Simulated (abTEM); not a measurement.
# How CrO₂ diffracts electrons along [110]

CrO₂, tetragonal, space group P4₂/mnm (No. 136), with a = 4.476 Å and c = 2.944 Å. A parallel beam of 300 keV electrons enters along [110]; the intensities behind ever thicker crystals come from a multislice simulation (abTEM), averaged over 3 snapshots of vibrating atoms. Each diffracted beam stands for itself alone; its equivalents by symmetry are as strong.

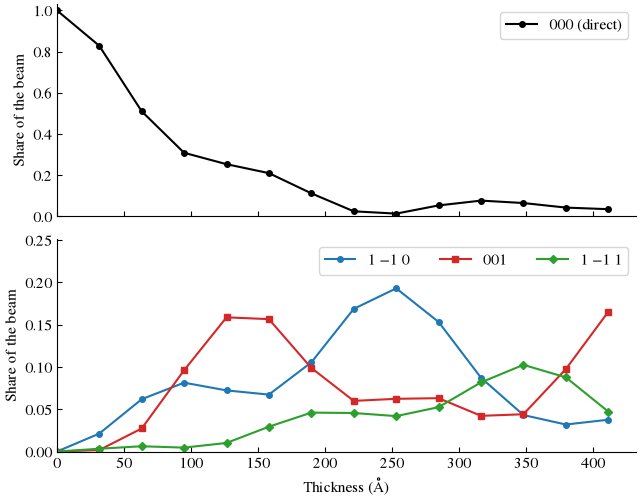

The direct beam weakens to 1 % at 253 Å and stands at 3 % at 411 Å. The strongest diffracted beam, 1 −1 0, reaches 19.3 % at 253 Å. The potential includes the change by bonding. With free atoms instead, the largest difference among the thicknesses shown is on 000 at 348 Å: 1.5 instead of 6.5 %. The points lie 32 Å apart, so quicker swings would not show.

The run (abTEM, diffraction pattern, CrO2) took 28 s on 1 thread of Arm Neoverse V2, shared host.
